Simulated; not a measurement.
**CClFSi: a changed input and its effect**

System: CClFSi.
Method of the first run: RKS PBE-D4/def2-TZVPP.

The geometry comes from this level: PBE0-D4/def2-TZVP. Text and figures count atoms from 1; the logs count them from 0 in places.

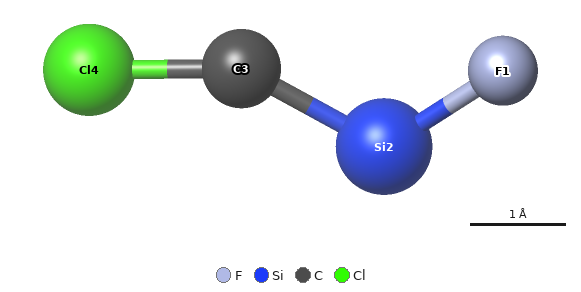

Figure 1. The input geometry (ball-and-stick view, seen at a tilt; atoms are numbered from 1 in the order of the input). Bond lengths as drawn: C–Cl 1.62 Å, C–Si 1.72 Å and F–Si 1.60 Å.

**Input file, the first run**
```yaml
crystal:
  periodic: [false, false, false]
  atoms:
    - {symbol: F, position_ang: [-0.303845, 0.275674, 2.104943]}
    - {symbol: Si, position_ang: [-0.473582, -0.561107, 0.747919]}
    - {symbol: C, position_ang: [0.237721, 0.182392, -0.629307]}
    - {symbol: Cl, position_ang: [0.539706, 0.103041, -2.223555]}
basis:
  gaussian: {orbitals: def2-TZVPP}
hamiltonian: {xc: pbe, dispersion: d4}
```

Command:
```bash
dft run in.yaml --threads 2 --pin off --events-out ev --progress --plain --max-ram 4352MiB
```

Hardware: 2 threads of Arm Neoverse V2, 23 GiB of memory available, shared host.

**Output (the first run)**
```
Functional definition: PBE
  parameter kappa = 0.804
  parameter beta = 0.06672455060314922
  exchange = pbe_x(kappa = kappa, mu = beta*pi^2/3)
  correlation = pbe_c(beta = beta)
918 factors; their error is unknown
mean field evaluation 1: about -24129.0812 eV, gradient 7.3e1 eV
mean field evaluation 2: about -24070.4585 eV, gradient 1.4e2 eV
mean field evaluation 4: about -24134.6412 eV, gradient 4.3e1 eV
mean field evaluation 8: about -24141.0380 eV, gradient 8.3e-1 eV
mean field evaluation 16: about -24141.0162 eV, gradient 2.2e-3 eV
mean field -24141.01619139 eV, -887.1659816651 hartree, gradient 2.8e-5 eV, S^2 0.000000; 0 other end points of the search recorded, 0 dependent functions left out
reference -24141.01622291 eV, -887.1659828235 hartree; 23, 23 occupied and 123, 123 virtual orbitals, 918 factors
Total energy: -24141.11665637 eV, -887.1696736852 hartree
```

The input of the second run differs as follows (lines with − go, lines with + come):
```diff
-    - {symbol: F, position_ang: [-0.303845, 0.275674, 2.104943]}
-    - {symbol: Si, position_ang: [-0.473582, -0.561107, 0.747919]}
-    - {symbol: C, position_ang: [0.237721, 0.182392, -0.629307]}
-    - {symbol: Cl, position_ang: [0.539706, 0.103041, -2.223555]}
+    - {symbol: F, position_ang: [-0.303827, 0.275792, 2.105111]}
+    - {symbol: Si, position_ang: [-0.473404, -0.560784, 0.747929]}
+    - {symbol: C, position_ang: [0.237763, 0.182413, -0.629330]}
+    - {symbol: Cl, position_ang: [0.539468, 0.102579, -2.223710]}
```

Predict how the results change.

The energy is the same within 0.01 kcal/mol.

**Output (the second run)**
```
Functional definition: PBE
  parameter kappa = 0.804
  parameter beta = 0.06672455060314922
  exchange = pbe_x(kappa = kappa, mu = beta*pi^2/3)
  correlation = pbe_c(beta = beta)
918 factors; their error is unknown
mean field evaluation 1: about -24129.0912 eV, gradient 7.3e1 eV
mean field evaluation 2: about -24070.4955 eV, gradient 1.4e2 eV
mean field evaluation 4: about -24134.6557 eV, gradient 4.3e1 eV
mean field evaluation 8: about -24141.0382 eV, gradient 8.3e-1 eV
mean field evaluation 16: about -24141.0163 eV, gradient 2.2e-3 eV
mean field -24141.01625892 eV, -887.1659841468 hartree, gradient 2.6e-5 eV, S^2 0.000000; 0 other end points of the search recorded, 0 dependent functions left out
reference -24141.01629044 eV, -887.1659853051 hartree; 23, 23 occupied and 123, 123 virtual orbitals, 918 factors
Total energy: -24141.11672403 eV, -887.1696761716 hartree
```

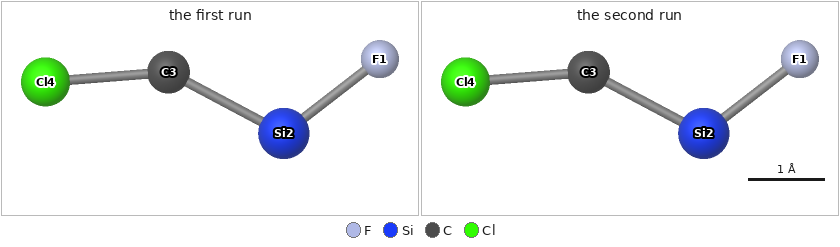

Figure 2. The two input geometries at one scale (ball-and-stick view, seen at a tilt). No atom moves by more than 0.005 Å after the best rigid fit.

**The two runs side by side**

```csv
quantity,the first run,the second run
outcome,converged,converged
total energy (hartree),−887.169674,−887.169676
basis functions,146,146
wall time (shared host),1.1 s,1.2 s
```
